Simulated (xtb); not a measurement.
**CH$_{5}$GaOS: energy and gradient calculation**

- system: CH$_{5}$GaOS, SMILES [OH][GaH][CH2]S
- method: GFN1-xTB (xtb 6.7.1)

The geometry comes from this level: GFN2-xTB.

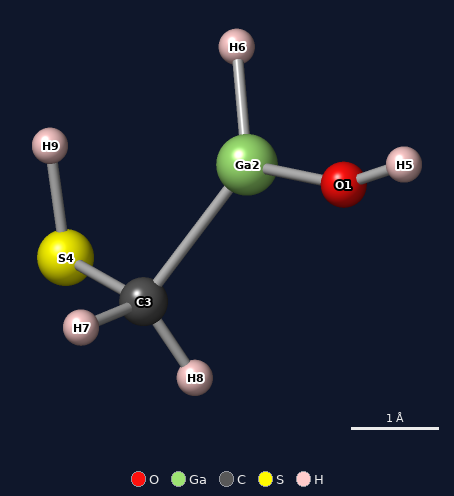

Figure 1. The structure (ball-and-stick view, seen at a tilt; atoms are numbered from 1 in the order of the input). Sticks mark near contacts. Bond lengths as drawn: C–Ga 2.04 Å, C–H 1.09 Å, C–S 1.83 Å, Ga–H 1.56 Å, Ga–O 1.70 Å, H–O 0.95 Å and H–S 1.34 Å.

## Input (mol.coord)
```
$coord
      0.474510229894      2.057118064745     -3.836087341207  o
     -0.373031937001      1.442635820801     -0.800317911040  ga
      0.507712717903     -2.025295076806      0.638292793115  c
     -1.018430100345     -2.201682113279      3.727768239743  s
      0.624025360874      3.016154072993     -5.348718617663  h
     -1.788644674220      3.432857580734      0.859315160651  h
      2.530135411000     -2.389369711977      0.854458564511  h
     -0.293550056199     -3.545523052284     -0.505104895851  h
     -0.662726951906      0.213085517813      4.410394007742  h
$end
```

## File .CHRG
```
0
```

## File .UHF
```
0
```

Launched with:
```bash
xtb --gfn1 --grad --acc 100 -- mol.coord > mol.out 2> xtb.err
```

## Output
```
* xtb version 6.7.1
   ID    Z sym.   atoms
    1    8 o      1
    2   31 ga     2
    3    6 c      3
    4   16 s      4
    5    1 h      5-9

           -------------------------------------------------
          |                Calculation Setup                |
           -------------------------------------------------

          program call               : xtb --gfn1 --grad --acc 100 -- mol.coord
          coordinate file            : mol.coord
          omp threads                :                     1

########################################################################
[WARNING] Please study the warnings concerning your input carefully
-1- prog_main_parseArguments: The use of '--gfn1' is discouraged, please use '--gfn 1' next time
########################################################################

           -------------------------------------------------
          |                 G F N 1 - x T B                 |
           -------------------------------------------------

      * Hamiltonian:
        H0-scaling (s, p, d)           1.850000    2.250000    2.000000
        zeta-weighting                 0.000000
      * Dispersion:
        s8                             2.400000
        a1                             0.630000
        a2                             5.000000
        s9                             0.000000
      * Repulsion:
        kExp                           1.500000
        rExp                           1.000000
      * Coulomb:
        alpha                          2.000000
        third order                    atomic
        anisotropic                    false
      * Halogen bond correction:
        rad-scale                      1.300000
        damping                        0.440000

          ...................................................
          :                      SETUP                      :
          :.................................................:
          :  # basis functions                  38          :
          :  # atomic orbitals                  36          :
          :  # shells                           20          :
          :  # electrons                        24          :
          :  # halogen bonds                     0          :
          :  max. iterations                   250          :
          :  Hamiltonian                  GFN1-xTB          :
          :  restarted?                      false          :
          :  GBSA solvation                  false          :
          :  PC potential                    false          :
          :  electronic temp.          300.0000000     K    :
          :  accuracy                  100.0000000          :
          :  -> integral cutoff          0.2000000E+02      :
          :  -> integral neglect         0.1000000E-05      :
          :  -> SCF convergence          0.1000000E-03 Eh   :
          :  -> wf. convergence          0.2000000E-02 e    :
          :  Broyden damping             0.4000000          :
          :  net charge                          0          :
          :  unpaired electrons                  0          :
          ...................................................

 iter      E             dE          RMSdq      gap      omega  full diag
   1    -14.6109165 -0.146109E+02  0.595E+00    4.96       0.0  T
   2    -14.6211979 -0.102813E-01  0.364E+00    5.37       1.0  T
   3    -14.6212945 -0.966451E-04  0.282E-01    5.39       1.0  T
   4    -14.6217376 -0.443138E-03  0.112E-01    5.40       1.0  T
   5    -14.6217688 -0.311578E-04  0.201E-02    5.39       1.7  T
   6    -14.6217699 -0.105432E-05  0.591E-03    5.39       5.6  T
   7    -14.6217699 -0.828819E-07  0.556E-04    5.39      60.0  T

   *** convergence criteria satisfied after 7 iterations ***

         #    Occupation            Energy/Eh            Energy/eV
      -------------------------------------------------------------
         1        2.0000           -0.8497279             -23.1223
       ...           ...                  ...                  ...
         6        2.0000           -0.5177588             -14.0889
         7        2.0000           -0.5043699             -13.7246
         8        2.0000           -0.4929861             -13.4148
         9        2.0000           -0.4851216             -13.2008
        10        2.0000           -0.4626311             -12.5888
        11        2.0000           -0.4223943             -11.4939
        12        2.0000           -0.3856779             -10.4948 (HOMO)
        13                         -0.1875386              -5.1032 (LUMO)
        14                         -0.1623767              -4.4185
        15                         -0.1592308              -4.3329
        16                         -0.1250667              -3.4032
        17                         -0.1061416              -2.8883
       ...                                ...                  ...
        36                          0.8964890              24.3947
      -------------------------------------------------------------
                  HL-Gap            0.1981393 Eh            5.3916 eV
             Fermi-level           -0.2866082 Eh           -7.7990 eV

 SCC (total)                   0 d,  0 h,  0 min,  0.008 sec
 SCC setup                      ...        0 min,  0.000 sec (  1.032%)
 Dispersion                     ...        0 min,  0.000 sec (  0.437%)
 classical contributions        ...        0 min,  0.000 sec (  0.217%)
 integral evaluation            ...        0 min,  0.002 sec ( 26.886%)
 iterations                     ...        0 min,  0.002 sec ( 24.062%)
 molecular gradient             ...        0 min,  0.004 sec ( 45.824%)
 printout                       ...        0 min,  0.000 sec (  1.321%)

         :::::::::::::::::::::::::::::::::::::::::::::::::::::
         ::                     SUMMARY                     ::
         :::::::::::::::::::::::::::::::::::::::::::::::::::::
         :: total energy             -14.531472256594 Eh    ::
         :: gradient norm              0.052076913952 Eh/a0 ::
         :: HOMO-LUMO gap              5.391644560546 eV    ::
         ::.................................................::
         :: SCC energy               -14.621769942458 Eh    ::
         :: -> electrostatic           0.056622425862 Eh    ::
         :: repulsion energy           0.092919044413 Eh    ::
         :: dispersion energy         -0.002621358549 Eh    ::
         :: halogen bond corr.         0.000000000000 Eh    ::
         :: add. restraining           0.000000000000 Eh    ::
         :: total charge               0.000000000000 e     ::
         :::::::::::::::::::::::::::::::::::::::::::::::::::::

           -------------------------------------------------
          |                Property Printout                |
           -------------------------------------------------

    * Orbital Energies and Occupations

         #    Occupation            Energy/Eh            Energy/eV
      -------------------------------------------------------------
         1        2.0000           -0.8497279             -23.1223
         2        2.0000           -0.7339322             -19.9713
         3        2.0000           -0.6069429             -16.5158
         4        2.0000           -0.5929988             -16.1363
         5        2.0000           -0.5318904             -14.4735
         6        2.0000           -0.5177588             -14.0889
         7        2.0000           -0.5043699             -13.7246
         8        2.0000           -0.4929861             -13.4148
         9        2.0000           -0.4851216             -13.2008
        10        2.0000           -0.4626311             -12.5888
        11        2.0000           -0.4223943             -11.4939
        12        2.0000           -0.3856779             -10.4948 (HOMO)
        13                         -0.1875386              -5.1032 (LUMO)
        14                         -0.1623767              -4.4185
        15                         -0.1592308              -4.3329
        16                         -0.1250667              -3.4032
        17                         -0.1061416              -2.8883
        18                         -0.1056234              -2.8742
        19                         -0.0808732              -2.2007
        20                         -0.0627520              -1.7076
        21                         -0.0492177              -1.3393
        22                         -0.0259604              -0.7064
        23                         -0.0188348              -0.5125
       ...                                ...                  ...
        36                          0.8964890              24.3947
      -------------------------------------------------------------
                  HL-Gap            0.1981393 Eh            5.3916 eV
             Fermi-level           -0.2866082 Eh           -7.7990 eV

  Mulliken/CM5 charges         n(s)   n(p)   n(d)
     1o    -0.62010 -0.83761   1.622  4.998  0.000
     2ga    0.45998  0.43044   1.175  1.093  0.272
     3c    -0.09374 -0.17398   1.037  3.056  0.000
     4s    -0.16943 -0.25598   1.916  4.254 -0.000
     5h     0.34637  0.52145   0.654  0.000  0.000
     6h    -0.11129 -0.05395   1.111  0.000  0.000
     7h     0.02856  0.08409   0.971  0.000  0.000
     8h     0.03915  0.09575   0.961  0.000  0.000
     9h     0.12050  0.18979   0.880  0.000  0.000

Wiberg/Mayer (AO) data.
largest (>0.10) Wiberg bond orders for each atom

 ---------------------------------------------------------------------------
     #   Z sym  total        # sym  WBO       # sym  WBO       # sym  WBO
 ---------------------------------------------------------------------------
     1   8 o    2.082 --     2 ga   1.147     5 h    0.851
     2  31 ga   3.124 --     1 o    1.147     3 c    0.878     6 h    0.846
                             4 s    0.156
     3   6 c    3.922 --     4 s    0.984     7 h    0.961     8 h    0.955
                             2 ga   0.878
     4  16 s    2.131 --     3 c    0.984     9 h    0.953     2 ga   0.156
     5   1 h    0.879 --     1 o    0.851
     6   1 h    0.993 --     2 ga   0.846
     7   1 h    1.017 --     3 c    0.961
     8   1 h    1.008 --     3 c    0.955
     9   1 h    0.997 --     4 s    0.953
 ---------------------------------------------------------------------------

Topologies differ in total number of bonds
Writing topology from bond orders to xtbtopo.mol

 dipole moment from electron density (au)
     X       Y       Z
   0.2342   0.6068  -0.4689  total (Debye):    2.038

           -------------------------------------------------
          | TOTAL ENERGY              -14.531472256594 Eh   |
          | GRADIENT NORM               0.052076913952 Eh/α |
          | HOMO-LUMO GAP               5.391644560546 eV   |
           -------------------------------------------------

------------------------------------------------------------------------
------------------------------------------------------------------------
 total:
 *  cpu-time:     0 d,  0 h,  0 min,  0.015 sec
 * ratio c/w:     1.000 speedup
 SCF:
 *  cpu-time:     0 d,  0 h,  0 min,  0.008 sec
 * ratio c/w:     1.000 speedup
```

## Results in brief

```json
{"quantity": "outcome", "value": "converged"}
{"quantity": "electrons treated", "value": "24"}
{"quantity": "total energy", "value": "−14.531472 hartree"}
{"quantity": "dispersion energy", "value": "−0.002621 hartree"}
{"quantity": "basis functions", "value": "38"}
{"quantity": "largest force", "value": "2.041 eV/Å"}
{"quantity": "HOMO", "value": "−10.49 eV"}
{"quantity": "LUMO", "value": "−5.10 eV"}
{"quantity": "dipole moment", "value": "2.04 D"}
{"quantity": "hardware", "value": "1 thread of AMD EPYC (Zen 3), 16 GiB of memory available, shared host"}
{"quantity": "peak memory", "value": "0.067 GiB"}
```

## Notes

Settings chosen away from the usual ones: method = gfn1-xtb; task = gradient; x = {"accuracy": 100}. These settings are looser than, or depart from, a standard set-up, so the numbers are not reference values for this system.
